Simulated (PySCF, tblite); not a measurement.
# C₄H₉F₃GeOSi: geometry, infrared bands and NMR shifts

Aim: predict the infrared bands and NMR shifts of C₄H₉F₃GeOSi (`FC(F)(F)[C@H]1[CH2][Ge@@H]([O][SiH3])[CH2]1`).

Programs: tblite 0.8.0 and PySCF 2.14.0, with density-fitted response routines of our own. Each step states its level of theory. These are calculated values for one molecule in the gas phase, unless marked as measured. Atoms count from 0, in the outputs and in this text.

### Step 1. Starting geometry

19 atoms, charge 0, multiplicity 1; geometry from: force field or distance geometry start.

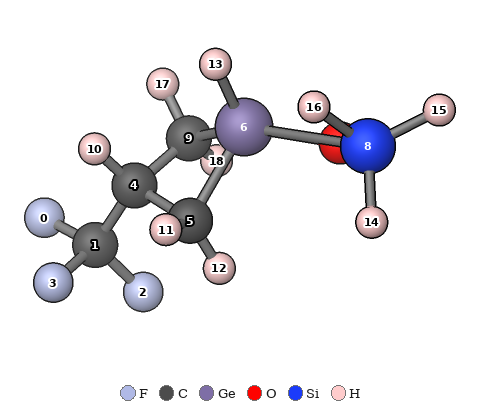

As it starts; fluorine light blue, carbon dark grey, germanium purple, oxygen red, silicon blue, hydrogen pink, atoms numbered; sticks join atoms by distance.

### Step 2. Geometry optimisation with GFN2-xTB

Job settings and geometry (Å):

```
{"job": {"kind": "relax", "xc": "GFN2-xTB", "basis": "xTB"}, "charge": 0, "multiplicity": 1}
F     -3.827500     0.076900    -0.230100
C     -2.697600    -0.668400    -0.074400
F     -2.523600    -1.510400    -1.135600
F     -2.902600    -1.388900     1.108400
C     -1.486000     0.163800     0.193600
C     -0.270100    -0.747000     0.354100
Ge     0.802600     0.792900    -0.187300
O      2.133600     0.283900    -1.218800
Si     3.448700    -0.107700    -0.171600
C     -0.941000     0.986000    -0.931700
H     -1.639200     0.819900     1.073700
H     -0.088500    -1.010000     1.418900
H     -0.257100    -1.588300    -0.345800
H      1.112100     1.823800     0.893700
H      3.502400    -1.538300     0.110200
H      4.729700     0.326500    -0.716200
H      3.285000     0.576000     1.126300
H     -1.279800     2.051200    -0.832100
H     -1.111000     0.667400    -1.955300
```

The run is started by

```sh
> OMP_NUM_THREADS=1 python probes_run.py task.json out
```

This one command runs all jobs of the session in turn.

The log of the run:

```text
step      E/eV     max force
  0    -954.87479    3.775
  1    -955.25638    1.734
  2    -955.46587    1.439
  3    -955.59473    1.310
  4    -955.68596    0.659
  5    -955.73496    0.485
  6    -955.78173    0.553
  7    -955.81114    0.420
  8    -955.83118    0.361
  9    -955.84630    0.369
 10    -955.86346    0.385
 11    -955.88462    0.375
 12    -955.90593    0.313
 13    -955.92249    0.271
 14    -955.93354    0.206
 15    -955.94173    0.206
 16    -955.94982    0.214
 17    -955.95830    0.246
 18    -955.96645    0.190
 19    -955.97355    0.204
 20    -955.98005    0.184
 21    -955.98771    0.255
 22    -955.99732    0.285
 23    -956.00683    0.233
 24    -956.01429    0.177
 25    -956.02037    0.183
 26    -956.02743    0.257
 27    -956.03612    0.272
 28    -956.04369    0.165
 29    -956.04921    0.180
 30    -956.05505    0.205
 31    -956.06301    0.257
 32    -956.07279    0.285
 33    -956.08194    0.230
 34    -956.08826    0.158
 35    -956.09192    0.309
 36    -956.09702    0.165
 37    -956.10203    0.162
 38    -956.10795    0.152
 39    -956.11219    0.180
 40    -956.11738    0.182
 41    -956.12224    0.192
 42    -956.12818    0.215
 43    -956.13427    0.189
 44    -956.13962    0.155
 45    -956.14370    0.127
 46    -956.14677    0.165
 47    -956.14947    0.146
 48    -956.15253    0.143
 49    -956.15650    0.101
 50    -956.15896    0.087
 51    -956.16151    0.105
 52    -956.16336    0.081
 53    -956.16467    0.094
 54    -956.16577    0.099
 55    -956.16697    0.097
 56    -956.16845    0.079
 57    -956.17004    0.083
 58    -956.17144    0.069
 59    -956.17236    0.061
 60    -956.17354    0.075
 61    -956.17513    0.091
 62    -956.17742    0.109
 63    -956.17993    0.140
 64    -956.18251    0.179
 65    -956.18448    0.118
 66    -956.18644    0.085
 67    -956.18809    0.092
 68    -956.18996    0.149
 69    -956.19246    0.181
 70    -956.19503    0.140
 71    -956.19678    0.117
 72    -956.19811    0.107
 73    -956.19926    0.089
 74    -956.20097    0.088
 75    -956.20181    0.075
 76    -956.20266    0.062
 77    -956.20329    0.054
 78    -956.20404    0.058
 79    -956.20472    0.069
 80    -956.20518    0.059
 81    -956.20561    0.048
 82    -956.20598    0.042
 83    -956.20660    0.058
 84    -956.20689    0.057
 85    -956.20720    0.037
 86    -956.20735    0.022
 87    -956.20747    0.027
 88    -956.20762    0.040
 89    -956.20780    0.043
 90    -956.20799    0.033
 91    -956.20817    0.026
 92    -956.20834    0.032
 93    -956.20854    0.038
 94    -956.20881    0.049
 95    -956.20916    0.058
 96    -956.20964    0.056
 97    -956.21030    0.059
 98    -956.21127    0.077
 99    -956.21239    0.098
100    -956.21388    0.111
101    -956.21542    0.103
102    -956.21790    0.100
103    -956.21955    0.141
104    -956.22234    0.133
105    -956.22414    0.206
106    -956.22609    0.094
107    -956.22738    0.071
108    -956.22834    0.067
109    -956.22899    0.097
110    -956.22994    0.082
111    -956.23106    0.074
112    -956.23253    0.084
113    -956.23403    0.115
114    -956.23548    0.108
115    -956.23657    0.066
116    -956.23727    0.083
117    -956.23794    0.081
118    -956.23862    0.065
119    -956.23971    0.086
120    -956.24041    0.070
121    -956.24150    0.057
122    -956.24252    0.075
123    -956.24356    0.083
124    -956.24447    0.096
125    -956.24508    0.064
126    -956.24552    0.060
127    -956.24592    0.056
128    -956.24648    0.055
129    -956.24688    0.042
130    -956.24728    0.040
131    -956.24762    0.045
132    -956.24801    0.051
133    -956.24850    0.059
134    -956.24908    0.042
135    -956.24961    0.041
136    -956.24998    0.045
137    -956.25028    0.046
138    -956.25055    0.046
139    -956.25085    0.032
140    -956.25110    0.032
141    -956.25129    0.035
142    -956.25144    0.031
143    -956.25160    0.038
144    -956.25176    0.032
145    -956.25194    0.029
146    -956.25209    0.033
147    -956.25224    0.030
148    -956.25241    0.031
149    -956.25261    0.031
150    -956.25284    0.031
151    -956.25312    0.027
152    -956.25345    0.031
153    -956.25379    0.037
154    -956.25407    0.044
155    -956.25427    0.044
156    -956.25445    0.034
157    -956.25466    0.029
158    -956.25485    0.032
159    -956.25498    0.037
160    -956.25506    0.029
161    -956.25512    0.021
162    -956.25519    0.024
163    -956.25527    0.022
164    -956.25534    0.026
165    -956.25542    0.022
166    -956.25553    0.023
167    -956.25567    0.033
168    -956.25583    0.033
169    -956.25596    0.027
170    -956.25607    0.023
171    -956.25615    0.023
172    -956.25621    0.020
173    -956.25629    0.022
174    -956.25640    0.024
175    -956.25654    0.027
176    -956.25672    0.033
177    -956.25696    0.049
178    -956.25722    0.049
179    -956.25745    0.036
180    -956.25762    0.041
181    -956.25775    0.027
182    -956.25788    0.038
183    -956.25802    0.033
184    -956.25814    0.024
185    -956.25826    0.022
186    -956.25835    0.026
187    -956.25843    0.018
188    -956.25850    0.015
189    -956.25856    0.017
190    -956.25865    0.019
191    -956.25876    0.025
192    -956.25890    0.028
193    -956.25905    0.035
194    -956.25926    0.048
195    -956.25965    0.050
196    -956.26043    0.075
197    -956.26174    0.125
198    -956.26306    0.137
199    -956.26381    0.183
200    -956.24143    0.727
201    -956.26871    0.174
202    -956.27054    0.096
203    -956.27362    0.091
204    -956.27968    0.248
205    -956.28239    0.180
206    -956.27528    0.448
207    -956.28726    0.155
208    -956.27306    0.493
209    -956.29014    0.136
210    -956.29027    0.270
211    -956.29448    0.081
212    -956.29701    0.136
213    -956.29879    0.128
214    -956.30028    0.089
215    -956.30081    0.054
216    -956.30118    0.044
217    -956.30151    0.037
218    -956.30181    0.047
219    -956.30203    0.040
220    -956.30221    0.031
221    -956.30232    0.026
222    -956.30238    0.027
223    -956.30243    0.020
224    -956.30247    0.012
225    -956.30249    0.008
```

Along the way: (not every step is listed)

| step | energy from step 0 (eV) | largest force (eV/Å) |
| --- | --- | --- |
| 0 | 0.0000 | 3.7745 |
| 1 | -0.3816 | 1.7337 |
| 2 | -0.5911 | 1.4388 |
| 3 | -0.7199 | 1.3097 |
| 4 | -0.8112 | 0.6587 |
| 5 | -0.8602 | 0.4852 |
| 6 | -0.9069 | 0.5526 |
| 7 | -0.9364 | 0.4197 |
| 8 | -0.9564 | 0.3614 |
| 29 | -1.1744 | 0.1797 |
| 50 | -1.2842 | 0.0866 |
| 71 | -1.3220 | 0.1169 |
| 92 | -1.3336 | 0.0318 |
| 113 | -1.3592 | 0.1152 |
| 134 | -1.3743 | 0.0424 |
| 155 | -1.3795 | 0.0439 |
| 176 | -1.3819 | 0.0325 |
| 197 | -1.3870 | 0.1250 |
| 218 | -1.4270 | 0.0468 |
| 220 | -1.4274 | 0.0313 |
| 221 | -1.4275 | 0.0256 |
| 222 | -1.4276 | 0.0266 |
| 223 | -1.4276 | 0.0203 |
| 224 | -1.4277 | 0.0117 |
| 225 | -1.4277 | 0.0081 |

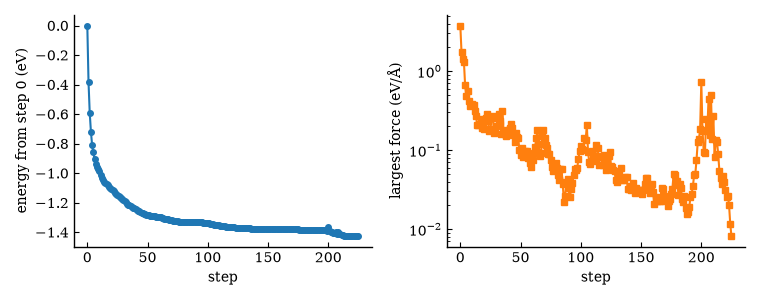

Energy and largest force along the relaxation.

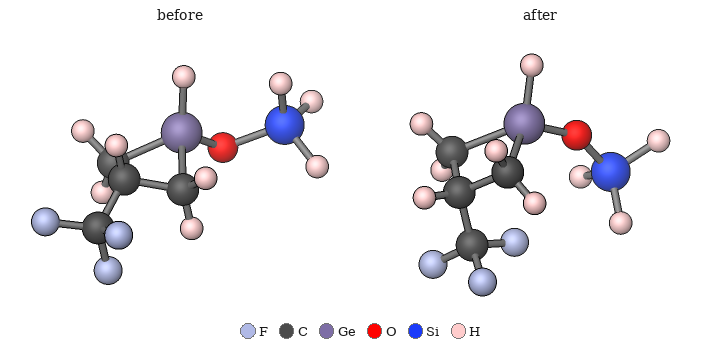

The geometry before (left) and after (right).

Distances of close pairs at the start and the end, largest changes first:

| bond | before (Å) | after (Å) | change (Å) |
| --- | --- | --- | --- |
| Ge6–Si8 | 2.795 | 3.269 | +0.473 |
| Ge6–C9 | 1.906 | 2.014 | +0.108 |
| O7–Si8 | 1.726 | 1.637 | -0.089 |
| C5–Ge6 | 1.953 | 2.013 | +0.060 |
| C1–F3 | 1.400 | 1.343 | -0.057 |
| C4–C9 | 1.496 | 1.541 | +0.044 |
| C9–H17 | 1.122 | 1.088 | -0.034 |
| Ge6–O7 | 1.759 | 1.726 | -0.033 |

The final coordinates are the input of the step that follows.

### Step 3. Infrared spectrum with GFN2-xTB

Job settings and geometry (Å):

```
{"job": {"kind": "ir", "xc": "GFN2-xTB", "basis": "xTB"}, "charge": 0, "multiplicity": 1}
F     -2.257539    -0.687104    -1.885999
C     -1.598950    -0.947439    -0.745050
F     -0.331727    -1.230252    -1.094654
F     -2.122954    -2.086282    -0.263601
C     -1.656789     0.190688     0.241741
C     -0.796082    -0.170406     1.467896
Ge     0.671167     1.022046     0.777104
O      2.131498     0.374051     0.123867
Si     2.965356    -0.588306    -0.904397
C     -0.940019     1.410980    -0.367191
H     -2.710537     0.364393     0.474235
H     -1.239727     0.216277     2.383031
H     -0.647710    -1.240956     1.590968
H      1.245062     2.113577     1.671096
H      2.437440    -1.948357    -0.842261
H      2.838641    -0.018147    -2.245426
H      4.321852    -0.484882    -0.370463
H     -1.431662     2.337424    -0.077634
H     -0.887123     1.381943    -1.453157
```

The log of the run:

```text
mode    cm-1     km/mol
  1     -18.0      0.65
  2      35.1      0.89
  3      57.8      0.96
  4      69.4      2.43
  5      85.0      0.60
  6     144.6      5.07
  7     150.9     15.97
  8     210.8      2.85
  9     246.0      0.79
 10     274.0      9.87
 11     382.7      7.07
 12     385.6     18.37
 13     453.6      2.82
 14     484.5     37.15
 15     495.6     30.64
 16     519.6      0.02
 17     551.0    113.30
 18     559.1      8.29
 19     606.1     59.77
 20     617.3     34.71
 21     645.5    147.58
 22     649.1      0.16
 23     720.5    220.83
 24     745.5      3.72
 25     757.4    222.26
 26     772.9    220.81
 27     805.8    541.00
 28     817.4     25.04
 29     918.0    311.24
 30     974.8     27.52
 31    1013.8    212.25
 32    1016.3      4.90
 33    1059.0    239.89
 34    1092.6     31.63
 35    1112.6    158.77
 36    1130.6      6.57
 37    1171.2      9.92
 38    1200.9     99.50
 39    1229.0      2.88
 40    1309.1     52.59
 41    1440.9      9.61
 42    1445.7      0.77
 43    1825.5    440.65
 44    2241.9    333.46
 45    2257.5    347.23
 46    2272.5    109.17
 47    2958.5     27.89
 48    2996.8      0.51
 49    3000.3     52.63
 50    3006.0      5.26
 51    3007.1     16.63
```

The strongest bands and the atoms that carry them (share of the mass-weighted mode):

| cm⁻¹ | km/mol | atoms |
| --- | --- | --- |
| 720 | 220.8 | H13 20 % |
| 757 | 222.3 | H16 57 %, H15 30 % |
| 806 | 541.0 | H15 18 %, H16 18 %, H14 17 % |
| 918 | 311.2 | O7 73 %, Si8 14 % |
| 1059 | 239.9 | C1 62 %, F3 11 %, F0 11 % |
| 1826 | 440.6 | H13 98 % |
| 2242 | 333.5 | H15 89 % |
| 2258 | 347.2 | H16 73 %, H14 22 % |

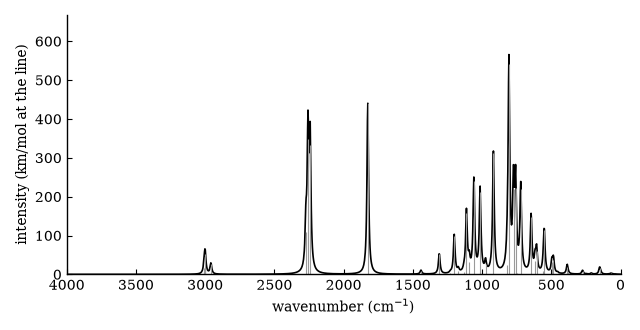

The infrared spectrum from these modes, unscaled. Lines are broadened to a width of 14 cm⁻¹ (Lorentzian).

### Step 4. Shielding tensors: PBE0/pcSseg-1

The job, as its differences from that of step 3:

```diff
@@ -1,2 +1,2 @@
-{"job": {"kind": "ir", "xc": "GFN2-xTB", "basis": "xTB"}, "charge": 0, "multiplicity": 1}
+{"job": {"kind": "nmr", "xc": "PBE0", "basis": "pcSseg-1"}, "charge": 0, "multiplicity": 1}
 F     -2.257539    -0.687104    -1.885999
```

Level: GIAO PBE0/pcSseg-1 NMR shielding, non-relativistic, gas phase.

The log of the run:

```text
coarse grid: 77880 points
cycle   1  E = -2897.6465151689  dE =  7.630e-01  |g| = 1.447e+00  |ddm| = 4.075e+00
cycle   2  E = -2897.2383786516  dE =  4.081e-01  |g| = 2.097e+00  |ddm| = 2.101e+00
cycle   3  E = -2897.9086491991  dE = -6.703e-01  |g| = 3.042e-01  |ddm| = 1.572e+00
cycle   4  E = -2897.9239374249  dE = -1.529e-02  |g| = 1.046e-01  |ddm| = 2.953e-01
cycle   5  E = -2897.9258288144  dE = -1.891e-03  |g| = 1.746e-02  |ddm| = 8.125e-02
cycle   6  E = -2897.9258770570  dE = -4.824e-05  |g| = 5.092e-03  |ddm| = 1.294e-02
cycle   7  E = -2897.9258798772  dE = -2.820e-06  |g| = 1.272e-03  |ddm| = 3.605e-03
final grid: 164168 points
cycle   8  E = -2897.9258569912  dE =  7.585e-08  |g| = 1.674e-03  |ddm| = 3.279e-03
cycle   9  E = -2897.9258565067  dE =  4.845e-07  |g| = 2.371e-03  |ddm| = 2.941e-03
cycle  10  E = -2897.9258575072  dE = -1.001e-06  |g| = 1.360e-04  |ddm| = 1.678e-03
cycle  11  E = -2897.9258575107  dE = -3.428e-09  |g| = 4.125e-05  |ddm| = 1.399e-04
cycle  12  E = -2897.9258575109  dE = -2.537e-10  |g| = 6.442e-06  |ddm| = 2.966e-05
converged SCF energy = -2897.9258575109

GIAO shielding tensors (ppm)
atom      isotropic    diamagn.    paramagn.     s11        s22        s33       span
  0 F      260.085     472.634    -212.548    173.494    260.193    346.569    173.075
  1 C       48.089     241.780    -193.690     41.122     45.334     57.812     16.689
  2 F      274.762     480.327    -205.565    195.087    283.543    345.655    150.569
  3 F      260.353     472.807    -212.454    173.204    260.957    346.897    173.694
  4 C      145.781     258.587    -112.806    138.182    147.762    151.398     13.216
  5 C      152.513     253.067    -100.554    113.515    163.530    180.494     66.979
  6 Ge    1281.961    2753.851   -1471.890   1196.976   1227.066   1421.841    224.865
  7 O      316.554     403.233     -86.679    228.490    336.130    385.042    156.552
  8 Si     384.223     879.645    -495.422    343.807    349.899    458.963    115.156
  9 C      152.753     253.329    -100.576    114.324    163.508    180.428     66.104
 10 H       28.811      31.396      -2.585     25.437     26.883     34.114      8.677
 11 H       29.391      31.226      -1.834     25.209     27.399     35.566     10.356
 12 H       29.335      31.730      -2.395     24.883     27.891     35.232     10.348
 13 H       25.615      27.878      -2.264     17.543     21.720     37.581     20.038
 14 H       26.464      30.254      -3.791     22.462     26.163     30.766      8.304
 15 H       26.502      29.550      -3.048     23.151     24.734     31.621      8.470
 16 H       26.420      28.108      -1.688     22.346     24.570     32.345      9.999
 17 H       29.400      31.207      -1.807     25.239     27.384     35.577     10.339
 18 H       29.345      31.789      -2.444     24.927     27.863     35.245     10.318
```

Wall time 2.6 min (1 thread, shared host).

Shifts follow as δ = σ(reference) − σ, with reference shieldings (ppm) from runs at the same level and on the same kind of geometry: 1H TMS 31.72, 13C TMS 186.9, 29Si TMS 349.2, 19F CFCl3 170.9, 17O H2O 336.1, 73Ge GeMe4 1331. The references are single molecules in the gas phase, so shifts against H2O, NH3, PH3, H3PO4 or CFCl3 are not on the usual liquid scales and can be off by tens of ppm. Atoms listed in one row are averaged.

| atoms | environment | σ (ppm) | δ (ppm) |
| --- | --- | --- | --- |
| C1 | CF3 carbon | 48.1 | 138.8 |
| C4 | sp3 CH in a ring | 145.8 | 41.1 |
| C5, C9 | sp3 CH2 bonded to Ge | 152.6 | 34.3 |
| H13 | hydrogen on a germanium bonded to 2 C, O, in a 4-membered ring | 25.61 | 6.10 |
| H14, H15, H16 | hydrogen on a silicon bonded to O | 26.46 | 5.26 |
| H10 | hydrogen on an sp3 CH in a ring | 28.81 | 2.91 |
| H12, H18 | hydrogen on an sp3 CH2 bonded to Ge | 29.34 | 2.38 |
| H11, H17 | hydrogen on an sp3 CH2 bonded to Ge | 29.40 | 2.32 |
| F0, F2, F3 | fluorine of a CF3 group | 265.1 | -94.1 |
| Ge6 | germanium bonded to 2 C, O, H, in a 4-membered ring | 1282 | 49 |
| O7 | oxygen bonded to Ge, Si | 316.6 | 19.5 |
| Si8 | silicon bonded to O, 3 H | 384.2 | -35.1 |

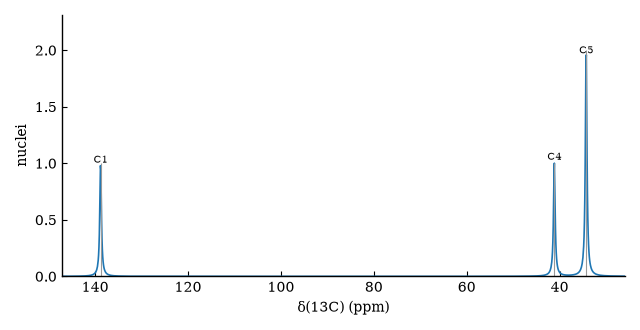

13C lines at the computed shifts, without couplings. Lines are broadened to a width of 0.42 ppm (Lorentzian).

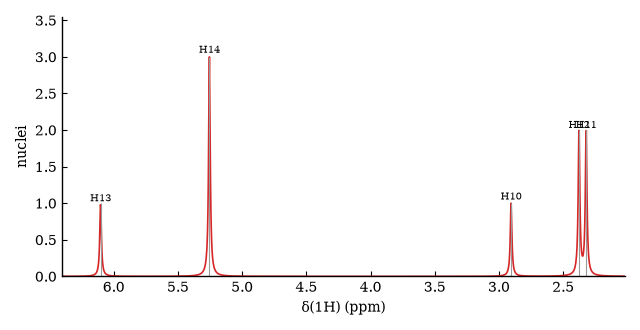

1H lines at the computed shifts, without couplings. Lines are broadened to a width of 0.02 ppm (Lorentzian).

Charges from the same density, by scheme (e):

| atoms | Mulliken | IAO | Hirshfeld | ESP fit |
| --- | --- | --- | --- | --- |
| F0, F2, F3 | -0.27 | -0.28 | -0.08 | -0.14 |
| C1 | 0.87 | 0.80 | 0.26 | 0.30 |
| C4 | -0.39 | -0.15 | -0.06 | 0.26 |
| C5, C9 | -0.41 | -0.53 | -0.17 | -0.63 |
| Ge6 | 0.92 | 0.98 | 0.46 | 0.81 |
| O7 | -0.85 | -0.84 | -0.32 | -0.53 |
| Si8 | 0.74 | 0.88 | 0.37 | 0.61 |

Mulliken charges:

F0 -0.27; C1 0.87; F2 -0.28; F3 -0.27; C4 -0.39; C5 -0.41; Ge6 0.92; O7 -0.85; Si8 0.74; C9 -0.41; H10 0.15; H11 0.14; H12 0.15; H13 -0.01; H14 -0.12; H15 -0.13; H16 -0.12; H17 0.14; H18 0.15

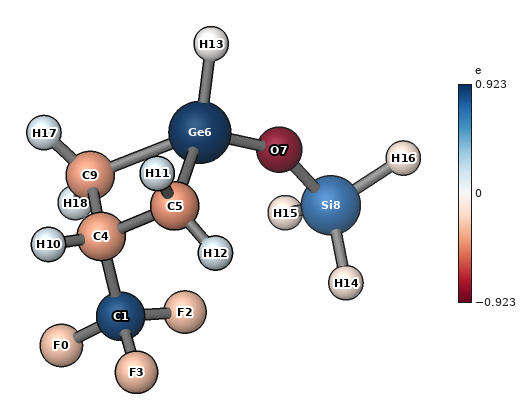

Mulliken charges, as colours on the atoms.

Mayer bond orders: F0–C1 1.00, C1–F2 0.96, C1–F3 1.00, C1–C4 0.97, C4–C5 0.95, C5–Ge6 0.90, Ge6–O7 0.80, O7–Si8 0.92, Ge6–C9 0.90, C9–C4 0.95.

Ring of atoms C4, C5, Ge6, C9: NICS(0) 0.4, NICS(1) -0.9, NICS(1)zz 1.2 ppm (means of both faces).

### Step 5. Summary of results

```
                                                                 quantity                             value
                                strongest single infrared mode (GFN2-xTB)              806 cm⁻¹, 541 km/mol
                                             zero-point energy (GFN2-xTB)                     74.2 kcal/mol
  13C shifts against TMS (PBE0/pcSseg-1, means over atoms taken as alike)             138.8, 41.1, 34.3 ppm
   1H shifts against TMS (PBE0/pcSseg-1, means over atoms taken as alike)  6.10, 5.26, 2.91, 2.38, 2.32 ppm
19F shifts against CFCl3 (PBE0/pcSseg-1, means over atoms taken as alike)                         -94.1 ppm
                                73Ge shifts against GeMe4 (PBE0/pcSseg-1)                            49 ppm
                                   17O shifts against H2O (PBE0/pcSseg-1)                          19.5 ppm
                                  29Si shifts against TMS (PBE0/pcSseg-1)                         -35.1 ppm
```

What this shows: Relaxing lowered the energy by 1.428 eV in 225 steps; the close pair that moved most is Ge6–Si8, from 2.795 to 3.269 Å. The lowest mode is slightly imaginary (18i cm⁻¹), a soft motion within the noise of the Hessian, so the minimum is not strictly shown. The strongest single mode, at 806 cm⁻¹, has its largest shares on H15, H16 and H14 (the list is cut at 3 atoms). GFN2-xTB is a fitted tight-binding method: band positions and strengths are rough. Its intensities can rank the bands wrongly. At PBE0/pcSseg-1: Shielding is most anisotropic at Ge6 (span 225 ppm, paramagnetic term -1472 ppm). Spin-orbit coupling is left out, which matters for shieldings and couplings at and beside the heavy atoms.
